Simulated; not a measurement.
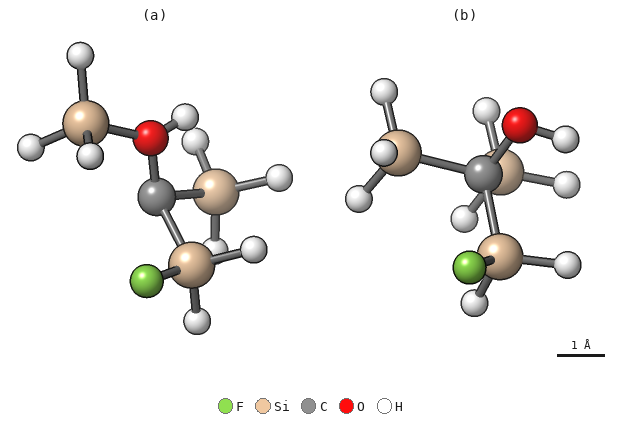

The structure of CH9FOSi3 before (left) and after (right) a relaxation, at one scale.

Style: ball-and-stick. Shown from a free direction.

The run was meant to prepare an end point of a later path (hydrogen shift) calculation, from a guessed geometry; whether the relaxed structure still is that end point isn't judged here.

Theory: UKS PBE-D4/STO-3G. (collinear spin; force threshold 0.02 eV/Å; at most 50 steps)

**What changed between the two?**

After 23 accepted moves (24 points after the start) the energy has fallen by 130.4 kcal/mol. The largest force component goes from 7.4 to 0.0045 eV/Å. The line search rejected the trial step at point 19 of the run, counted from 0. The forces were under the threshold at step 18 (counted from 0), but the run went on from there. The atom that moves furthest after the best rigid fit is an H atom (1.83 Å). Largest moves by element: H 1.83 Å, O 1.44 Å, Si 0.96 Å, C 0.82 Å, F 0.75 Å. Near-neighbour distances that change, for instance: Si–Si 4.441 → 3.125 Å, O–Si 1.685 → 2.713 Å, C–Si 2.693 → 1.909 Å, Si–Si 3.845 → 3.139 Å. New bonds form: C–Si (2.69 → 1.91 Å). Bonds break: O–Si (1.68 → 2.71 Å). Among the angles between lasting bonds that change: Si–C–Si 99.8° → 109.1°, Si–C–O 119.2° → 112.1°, C–O–H 96.0° → 101.6°. Among other motions, groups turn about C–O by about 50°. Cost: 120 s on 1 thread of Intel(R) Xeon(R) Platinum 8488C (Sapphire Rapids) (shared host), peak memory 0.21 GiB.

Limits of the set-up: STO-3G is a minimal basis, so the numbers are rough.
